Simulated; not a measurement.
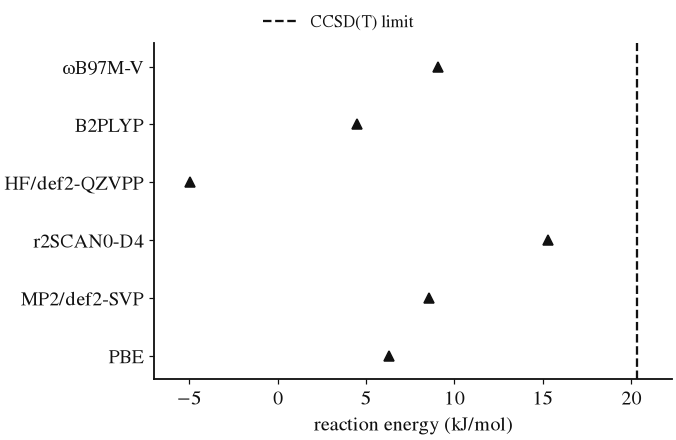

Electronic reaction energy of AlSnH₅S ([AlH2][S][SnH3]) + HF (F) → SnH₃F ([F][SnH3]) + AlH₃S ([AlH2][SH]) (SMILES in brackets) at several levels (functionals in def2-TZVPP unless a basis is named), isolated molecules at PBE0-D4 triple-zeta geometries, minima by their frequencies, no zero-point or thermal terms. The line is frozen-core CCSD(T) at the basis limit (MP2 extrapolated from triple and quadruple zeta, plus CCSD(T) less MP2 in a smaller set). B2PLYP holds a correlation term that converges slowly with the basis, so part of the distance to the limit is basis error. No dispersion term is added to B2PLYP and PBE. The distance of MP2/def2-SVP to the limit includes basis error. Core potentials past Kr.

**What range do the values span, the line included?**

From −5.0 kJ/mol (HF/def2-QZVPP) to 20.3 kJ/mol (CCSD(T) limit).

**Give the values.**

```csv
level,kJ/mol,less CCSD(T) limit
ωB97M-V,9.0,−11.3
B2PLYP,4.5,−15.8
HF/def2-QZVPP,−5.0,−25.3
r2SCAN0-D4,15.3,−5.0
MP2/def2-SVP,8.6,−11.7
PBE,6.3,−14.0
CCSD(T) limit,20.3,0.0
```

Known limits of this run: outer-core shells are correlated without core-valence functions, which makes the correlated values less sure; spin-orbit coupling is left out, and with Sn it can shift these values.
